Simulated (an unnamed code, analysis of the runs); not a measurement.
# Scatterers in a linear Tl chain, part 3 of 6

Wanted: T(E), conductance and thermopower of the chain with each of a few defects.

unnamed code; DFT PBE, plane waves, PAW; relaxation of a chain's period (the session's first sound run).

So far, conductance of the lead as this run defines it (G₀): step 3 (the perfect wire) 2.99.

**5. Transmission, 14 atoms, spin none, defect HH set into the chain**

This step: DFT PBE, plane waves, PAW; transmission of a junction in a chain (unnamed code).

The cell is now read as a scatterer between two semi-infinite leads, named by two sites one period apart. The scattering states in its self-consistent potential are matched to the leads' states at each energy. One point across is taken, as for a wire in vacuum.

input.yaml reads:

```yaml
crystal:
  lattice:
    - [7.5, 0.0, 0.0]
    - [0.0, 7.5, 0.0]
    - [0.0, 0.0, 37.81981719]
  atoms:
    - { symbol: Tl, position: [0.5, 0.5, 0.0] }
    - { symbol: Tl, position: [0.5, 0.5, 0.080034798] }
    - { symbol: Tl, position: [0.5, 0.5, 0.160069596] }
    - { symbol: Tl, position: [0.5, 0.5, 0.240104394] }
    - { symbol: Tl, position: [0.5, 0.5, 0.3147813222] }
    - { symbol: Tl, position: [0.5, 0.5, 0.3887301558] }
    - { symbol: Tl, position: [0.5, 0.5, 0.4650221496] }
    - { symbol: Tl, position: [0.5, 0.5, 0.6091490378] }
    - { symbol: Tl, position: [0.5, 0.5, 0.6854048577] }
    - { symbol: Tl, position: [0.5, 0.5, 0.759895606] }
    - { symbol: Tl, position: [0.5, 0.5, 0.839930404] }
    - { symbol: Tl, position: [0.5, 0.5, 0.919965202] }
    - { symbol: H, position: [0.5, 0.5, 0.5268876547] }
    - { symbol: H, position: [0.5, 0.5, 0.5473397239] }
kpoints:
  mp_grid: { grid: [1, 1, 4] }
scf:
  occupations: { method: fermi_dirac, width: 0.05 }
hamiltonian:
  xc: pbe
output:
  transmission:
    e_range: [-2, 2]
    de: 0.035
    kmesh: [1, 1]
    reduced_basis: true
    leads: [[11, 0]]
  dos: { projected: true, e_range: [-4, 3] }
  write_potential: true
  write_density: true
  volumetric_format: npy
  elf: true
```

Started as:

```
dft run input.yaml --threads 4 --pin off --max-ram 8192MiB --backend cpu --events-out ev --progress --plain --runs-dir out
```

Numbers of over 12 decimals in the logs are rounded to 6 here.

Output:

```text
[...]
Crystal: 14 atoms, lattice volume = 2127.365 Å³
Basis set: ecut = 420 eV, 41647 PW (Γ)
Bands: 95, of which v1, the nominal top of the filled ones, is band 79 counted from 1 (78 counted from 0)
Symmetry: 8 space group operations
[...]
k-points: 3 of 4 (time reversal used)
[...]
SCF iter   1: F=—  HF=-137348.268270 eV  |F-HF|=—  |Δ(HF+E_count)|=         —  Δρ=2.76e-3  dr2=4.81e0  ethr=1.77e-3  ⟨swp⟩=5.3  Hψ=922  notcnv=0
[...]
SCF iter  14: F=-137348.052572 eV  HF=-137348.052572 eV  |F-HF|=3.38e-8  |Δ(HF+E_count)|=   2.11e-8  Δρ=8.79e-7  dr2=6.10e-8  ethr=6.33e-11  ⟨swp⟩=1.3  Hψ=864  notcnv=0
SCF 1 converged in 14 iterations: F = -137348.052572 eV  dr2 = 6.10e-8
[...]
transmission: 47 of 282 steps passed
transmission: 94 of 282 steps passed
[...]
transmission: 282 of 282 steps passed
WARN: The output density's exchange-correlation potential varies sharply where the density is thin. Do not read a vacuum level from v_tot or v_xc, or from such a field of the output density. On a cell that repeats whose density bears no net charge and no dipole along the vacuum's axis use v_es (v_loc + v_h of the components); under efield.dipole_correction with no amplitude use v_es + v_field, which holds any externa [...]
SCF converged after 14 iterations
Free energy (F): -137348.052572 eV
[...]
Internal energy: -137347.772292 eV  (E = F + TS)
E sigma→0 (E₀):  -137347.912432 eV
Entropy (-TS):   -0.280280 eV (-20.020 meV/atom)
Fermi energy:    -0.805831 eV
[...]
--- Band table (eV) ---
  k-point 0: bands = [... 75 lower, -0.9418, -0.9418, -0.8605, -0.8605, -0.7697, -0.7697, -0.5199, -0.5199, ... 12 higher]
  k-point 1: bands = [... 75 lower, -0.9388, -0.9388, -0.8713, -0.8713, -0.7552, -0.7552, -0.5369, -0.5369, ... 12 higher]
  k-point 2: bands = [... 75 lower, -0.9351, -0.9351, -0.8811, -0.8811, -0.7413, -0.7413, -0.6651, -0.5535, ... 12 higher]
--- Transmission ---
  basis      : 497 plane waves across, 47 finite elements along
  points     : 1, standing for a mesh of 1 x 1
[...]
crystal 0  : Tl1, at the sites [11, 0], period 3.0269 Å, over 21.19 Å; its Hamiltonian steps by up to 13.8 meV
[...]
filled         : 28.6 meV over the level at which it is neutral
    channels       : 3.000000e0 a spin
[...]
junction   : crystal 0 to crystal 0, 1.51 to 36.31 Å
    transmission   : 7.384210e-1 a spin
    error estimate : 5.674875e-4 a spin from the reduction of the transverse basis, at the most 5.674875e-4 at -0.005000 eV
    conductance    : 9.9552e13 S/m² at 300 K (9.9482e13 on every other energy)
    error estimate : 0.1 % from the energy spacing and 0.0 % from band edges of the leads and from resonances (wavevectors taken as independent; lower de), 0.0 % from the reduction of the transverse basis, 5.7 % from the steps of its leads' Hamiltonians or their offsets (lay more layers), 4.0 % from the distance to neutral
    resistance     : 7.6223e-3 Ω µm² beyond half of each lead's own
```

Run time: 59 s. Hardware: 4 threads of Intel Xeon Platinum 8259CL at 2.50GHz (Skylake/Cascade Lake), shared host; peak memory 2.6 GiB; 3.5 min of CPU time.

Numbers from this step:

* energy at zero smearing: -137347.9124 eV
* transmission at the energy nearest the Fermi level, one spin: 0.7384
* step of the lead's Hamiltonian: 13.8 meV
* conductance of the junction: 0.7227 G₀

Transmission, one spin against energy, zero at the Fermi level:

```csv
energy (eV),"transmission, one spin"
-2.0000,0
-1.7550,0
-1.5100,0
-1.2650,0
-0.9850,0.354
-0.7400,0.536
-0.4950,0.580
-0.2500,0.558
-0.0750,0.805
-0.0050,0.738
0.2400,0.546
0.4850,0.539
0.7650,0.538
1.0100,0.534
1.2550,0.537
1.5000,0.544
1.7450,0.518
```

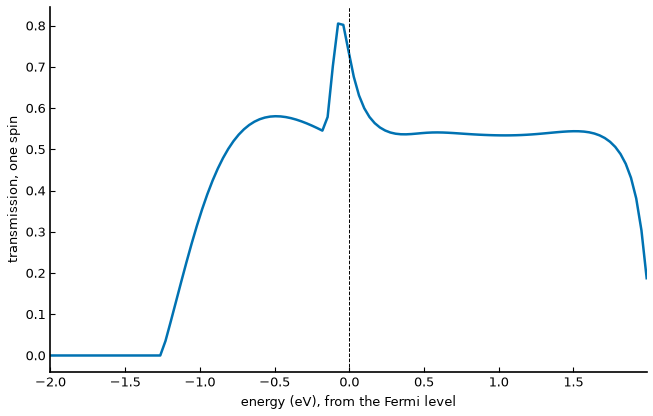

Transmission, one spin against energy.

Open channels of the lead, one spin against energy, zero at the Fermi level:

```
energy (eV)  open channels of the lead, one spin
     -1.405                                    0
     -1.195                                    1
     -0.985                                    1
     -0.810                                    1
     -0.600                                    1
     -0.390                                    1
     -0.215                                    1
     -0.005                                    3
      0.205                                    3
      0.415                                    3
      0.590                                    3
      0.800                                    3
      1.010                                    3
      1.185                                    3
      1.395                                    3
      1.605                                    3
      1.815                                    3
```

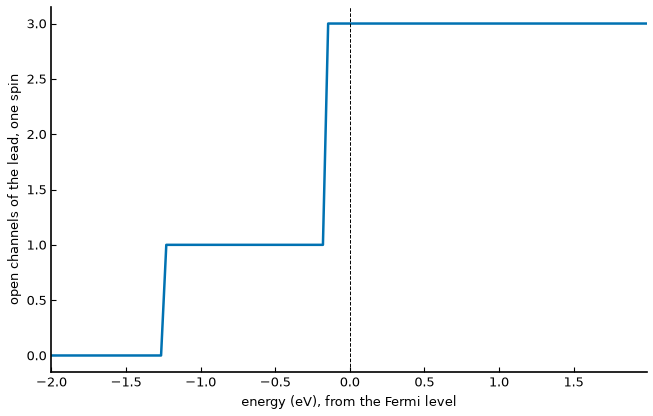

Open channels of the lead, one spin, plotted against energy.

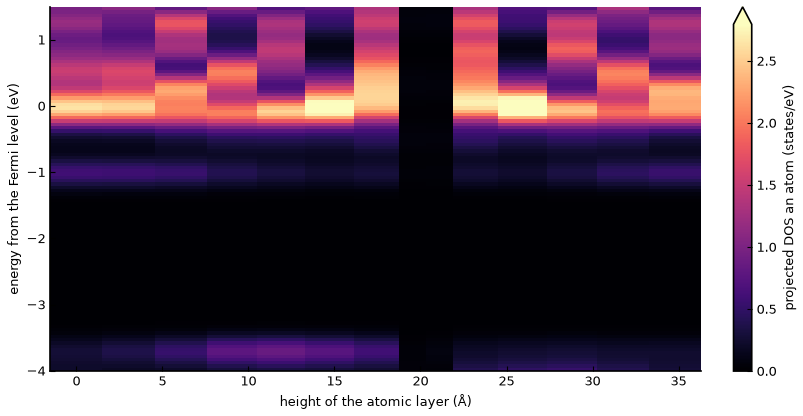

Projected DOS an atom over height of the atomic layer and energy from the Fermi level. Layers: Tl Tl Tl Tl Tl Tl Tl H H Tl Tl Tl Tl Tl (hydrogen named only where alone); broadened by a Gaussian of 0.15 eV, since few k-points sample the long cell.

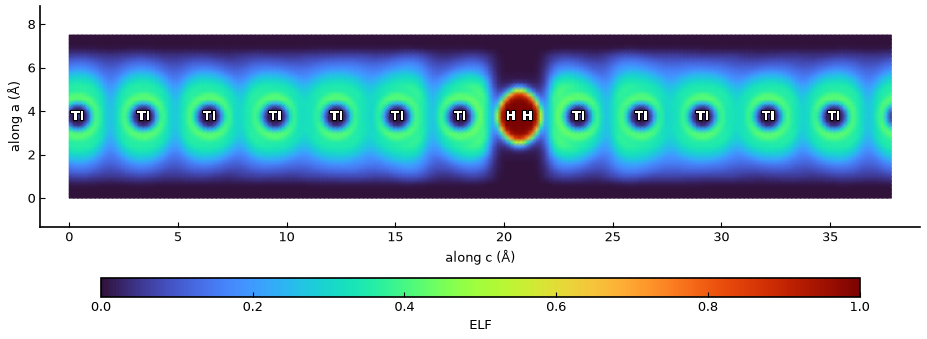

ELF in the ca plane at fractional y = 0.500, with atoms of Tl and H within 0.2 Å of it. It is the smooth field of the valence electrons, not physical close to the nuclei.

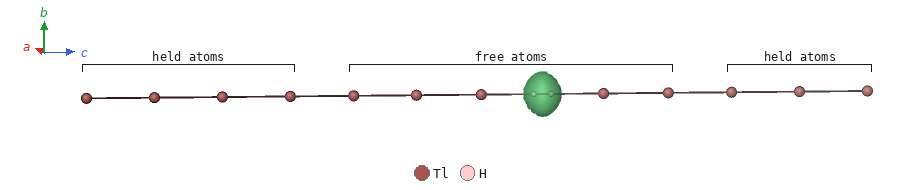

Surface of ELF = 0.85.

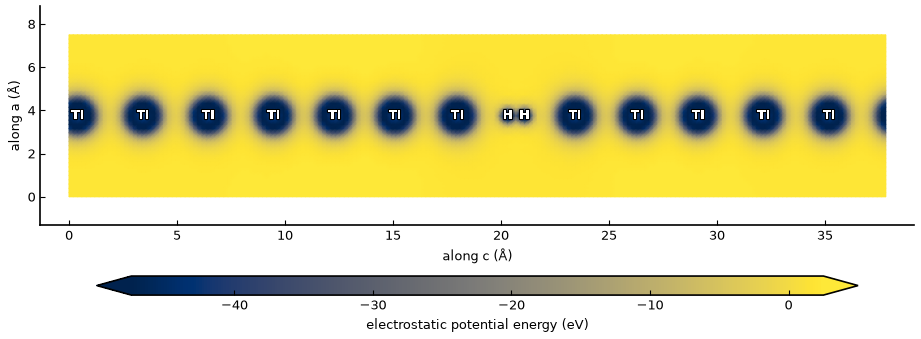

Electrostatic potential energy in the ca plane at fractional y = 0.500, with atoms of Tl and H within 0.2 Å of it. With pseudopotentials it is smooth inside the atoms' cores, unlike the true potential.

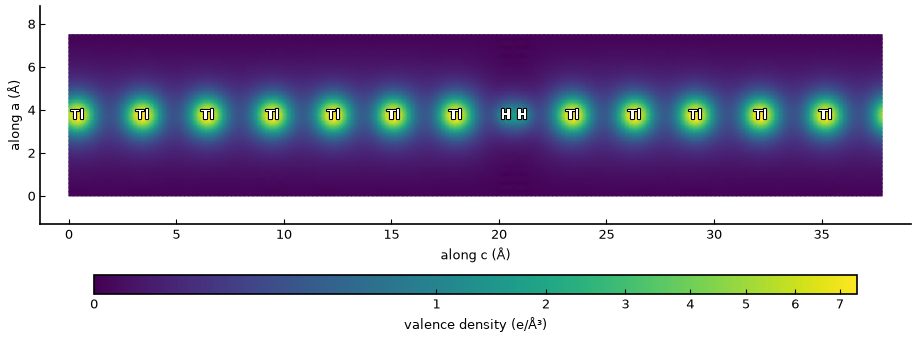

Valence density in the ca plane at fractional y = 0.500, with atoms of Tl and H within 0.2 Å of it. It is the smooth field of the valence electrons, not physical close to the nuclei. The colour scale is stretched toward low values.

By hand: the program gives 9.9552 × 10^13 S/m² over the cell's cross-section of 56.25 Å² = 5.625 × 10^-19 m², so one cell conducts 5.600 × 10^-5 S. Divided by G0 = 2e²/h = 7.748 × 10^-5 S this is 0.723 G0, a resistance of 17.9 kΩ.

The conductance is 0.723 G₀, with 3 channels a spin open in the lead. The lead's Hamiltonian steps by 13.8 meV, which the program lets pass, though it counts in the error estimate. The largest term of the program's error estimate is 6 %.

**6. Conductance and thermopower from T(E), 14 atoms**

This step: Landauer integrals over the computed T(E), interpolated linearly between its energies (analysis of the runs above).

Conductance and thermopower are moments of T(E) over the thermal window; sliding the window along E stands for a gate that leaves T(E) rigid.

This step gave:

| Quantity | Value |
| --- | --- |
| conductance at 300 K, interpolated from T(E) | 0.7217 G₀ |
| thermopower at 300 K | 10.19 μV/K |
| Lorenz number over L0 | 0.9390 |

T(E) held rigid; rough near sharp steps of T(E). Table of conductance at 300 K by shift of the leads' level:

| shift of the leads' level (eV) | conductance at 300 K (G₀) |
| --- | --- |
| -1.2 | 0.0803 |
| -1.0 | 0.335 |
| -0.8 | 0.504 |
| -0.6 | 0.571 |
| -0.4 | 0.576 |
| -0.2 | 0.566 |
| 0.0 | 0.722 |
| 0.2 | 0.558 |
| 0.4 | 0.537 |
| 0.6 | 0.541 |
| 0.8 | 0.537 |
| 1.0 | 0.534 |
| 1.2 | 0.536 |
| 1.4 | 0.542 |
| 1.6 | 0.540 |

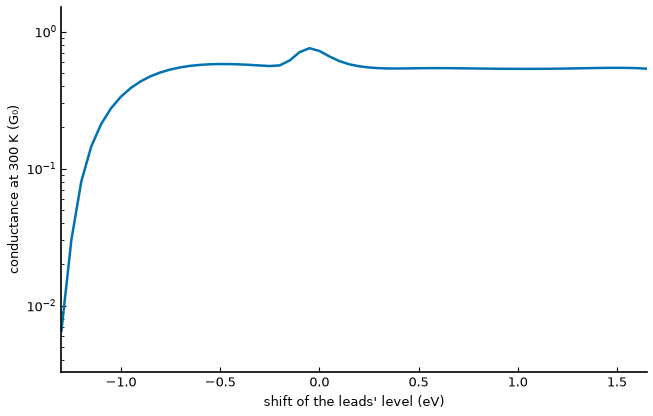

Conductance at 300 K, plotted against shift of the leads' level.

T(E) held rigid; rough near sharp steps of T(E). Thermopower at 300 K against shift of the leads' level:

```
shift of the leads' level (eV)  thermopower at 300 K (μV/K)
                          -1.2                         -105
                          -1.0                        -24.6
                          -0.8                        -8.23
                          -0.6                        -1.92
                          -0.4                        0.953
                          -0.2                        -6.42
                           0.0                         10.2
                           0.2                         4.04
                           0.4                      -0.0917
                           0.6                       0.0301
                           0.8                        0.299
                           1.0                       0.0649
                           1.2                       -0.303
                           1.4                       -0.368
                           1.6                        0.984
```

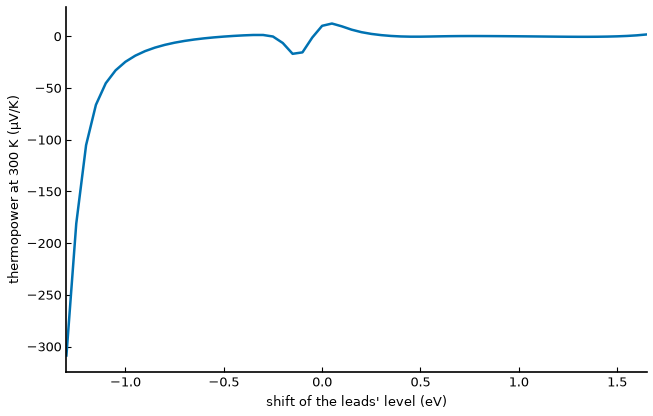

Thermopower at 300 K against shift of the leads' level.

The two levels move by half the bias each and T(E) is held rigid. Current from the zero-bias T(E) against bias:

```
bias (V)  current from the zero-bias T(E) (μA)
   0.000                                     0
   0.100                                  5.56
   0.200                                  10.9
   0.300                                  15.7
   0.400                                  20.2
   0.500                                  24.5
   0.600                                  28.8
   0.700                                  33.1
   0.800                                  37.4
   0.900                                  41.7
   1.000                                  46.0
   1.100                                  50.3
   1.200                                  54.7
   1.300                                  58.9
   1.400                                  63.2
   1.500                                  67.4
   1.600                                  71.4
   1.700                                  75.4
   1.800                                  79.3
   1.900                                  82.9
   2.000                                  86.4
```

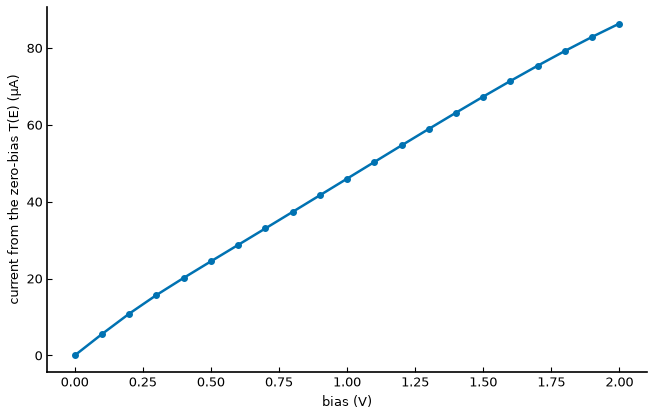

Current from the zero-bias T(E) against bias.

By hand, Mott's formula: S = −(π²k²T/3e) d ln T/dE, and π²k²T/3e = 7.33 μV/K × eV at 300 K. The computed T is 0.805 at -0.075 eV and 0.631 at +0.065 eV, so d ln T/dE ≈ -1.74 per eV and S ≈ 12.8 μV/K, against 10.2 from the integrals. The two differ since ln T is not straight over the thermal window.

The thermopower is 10.2 μV/K. The Lorenz ratio is 0.94, where the Wiedemann-Franz law gives 1. Moving the level by up to 0.1 eV either way gives -15 to 12 μV/K.

(Part 3 of 6 ends here.)

[Logs are printed without paths, hosts, clocks, repeated set-up lines and the standing remarks that a program may print on its own settings, such as how far it seeks lower states.]

[Hosts, paths, dates, database ids (printed as entryN), source tags and the programs' standing remarks are cut or masked in the printed files.]
